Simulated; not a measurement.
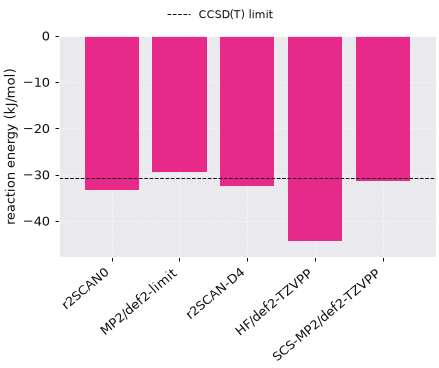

Electronic reaction energy of SnH₄S₂ ([SH][SnH2][SH]) + HCl (Cl) → SnH₃SCl ([SH][SnH2][Cl]) + H₂S (S) (SMILES in brackets) at several levels (functionals in def2-TZVPP unless a basis is named), isolated molecules at PBE0-D4 triple-zeta geometries, minima by their frequencies, no zero-point or thermal terms. The line is frozen-core CCSD(T) at the basis limit (MP2 extrapolated from triple and quadruple zeta, plus CCSD(T) less MP2 in a smaller set). No dispersion term is added to r2SCAN0. The distance of SCS-MP2/def2-TZVPP to the limit includes basis error. Core potentials past Kr.

Question: What range do the values span, the line included?

Answer: From −44.3 kJ/mol (HF/def2-TZVPP) to −29.5 kJ/mol (MP2/def2-limit).

Question: Give the values.

Answer:
| level | kJ/mol | less CCSD(T) limit |
| --- | --- | --- |
| r2SCAN0 | −33.2 | −2.4 |
| MP2/def2-limit | −29.5 | 1.3 |
| r2SCAN-D4 | −32.5 | −1.7 |
| HF/def2-TZVPP | −44.3 | −13.6 |
| SCS-MP2/def2-TZVPP | −31.4 | −0.6 |
| CCSD(T) limit | −30.8 | 0.0 |

Known limits of this run: outer-core shells are correlated without core-valence functions, which makes the correlated values less sure; spin-orbit coupling is left out, and with Sn it can shift these values.
